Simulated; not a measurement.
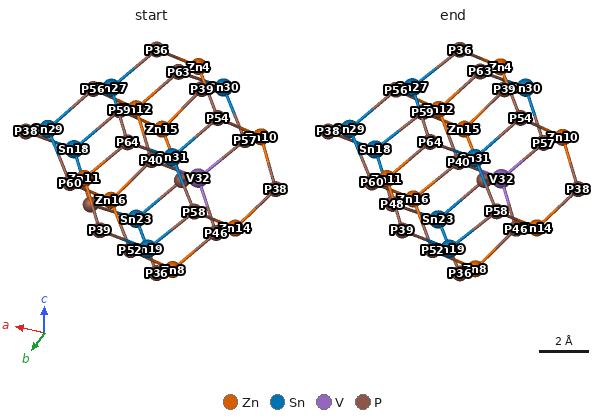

The structure of a defect cell of composition Zn16Sn15VP32 before (left) and after (right) a relaxation, at one scale.

A ball-and-stick model of the atoms within 5.8 Å of the atom that moves most (axes of the cell of the calculation (origin shifted)), seen from a free direction.

The calculation used an electronic-structure code, DFT, PBEsol, PAW, plane waves. Set-up: plane-wave cutoff 420 eV; k-point mesh 1 × 1 × 1; mesh shifted by (0.25, 0.25, 0.25); collinear spin; atoms relaxed in a fixed cell; force threshold 0.03 eV/Å; at most 80 steps.

Summarise the run.

A P atom moves most: 0.27 Å along [−1 −1 −1]. Largest moves by element: P 0.27 Å, V 0.08 Å, Sn 0.08 Å, Zn 0.07 Å. The lattice vectors keep their values. Among the contacts that change: P–V 2.547 → 2.319 Å, P–V 2.511 → 2.318 Å, P–V 2.492 → 2.301 Å, P–Zn 2.436 → 2.366 Å. Among the angles between lasting bonds that change: Zn–P–Zn 115.7° → 107.8°, P–Zn–P 105.7° → 112.3°, P–Zn–P 110.7° → 116.6°. After 3 geometry steps the energy has fallen by 1.058 eV per cell of the calculation. The largest force component goes from 1 to 0.028 eV/Å. The run took 8.5 s on 1 × NVIDIA GB200 with 8 threads of Arm Neoverse-V2, peak memory 2.2 GiB.
